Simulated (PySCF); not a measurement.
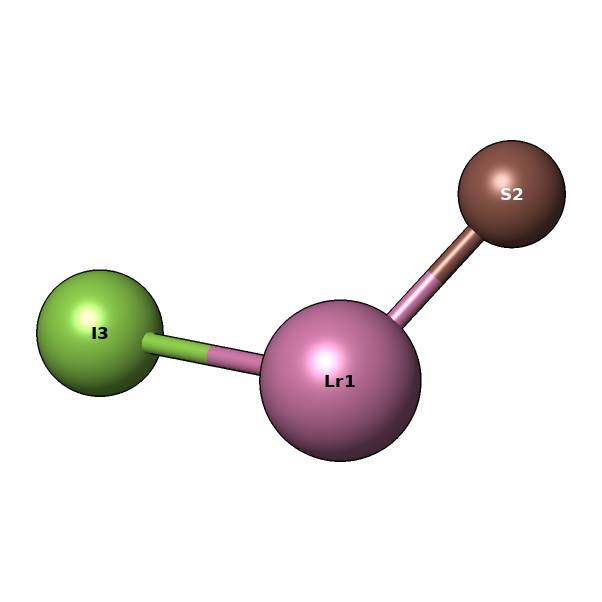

Every bond is drawn as one stick. Charge 0, singlet. Computed geometry: B3LYP/RSC97/def2-SVP with core potentials optimisation. Level of theory: B3LYP/RSC97/def2-SVP, core potentials on I, Lr (PySCF 2.14.0).

List the Mayer bond orders of Lr1–S2, Lr1–I3.

```tsv
bond	Mayer order	length (Å)
Lr1–S2	2.51	2.308
Lr1–I3	1.26	2.826
```

The search tried a few shapes and spins; others may lie lower.

The PySCF run behind this (3 atoms in its input) needed 1.7 min of wall time on 4 threads of Arm Neoverse V1. The host was shared with other jobs.
